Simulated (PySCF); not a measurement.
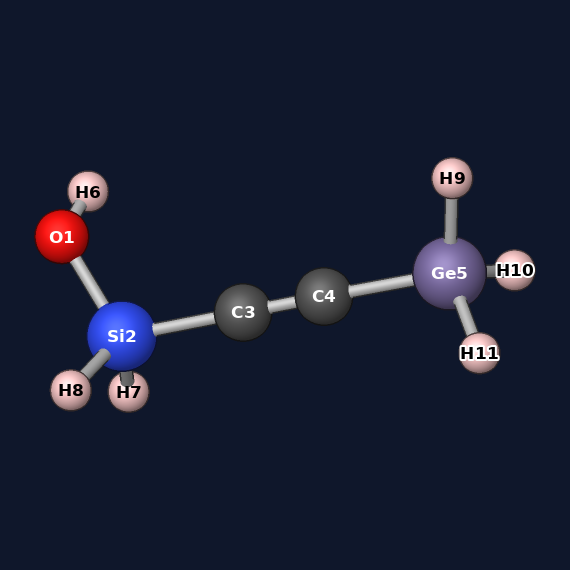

The questions are on isotropic NMR shieldings of the C atoms. The computed structure is the end point of a PBE0-D3(BJ)/def2-SVP optimisation. No frequency run is at hand to confirm it as a minimum. Level of theory: GIAO PBE0/pcSseg-1 NMR shielding, non-relativistic, IEF-PCM methanol (PySCF 2.14.0).

Give the isotropic NMR shieldings of the C atoms atom by atom.

| atom | σ (ppm) |
| --- | --- |
| C3 | 66.0 |
| C4 | 69.2 |

Run time: the PBE0/pcSseg-1 NMR shielding run behind this (11 atoms in its input) took 13 s on one thread of Intel Xeon Platinum 8488C, with a peak memory of 0.76 GiB. The host was shared with other jobs, which can slow a run.
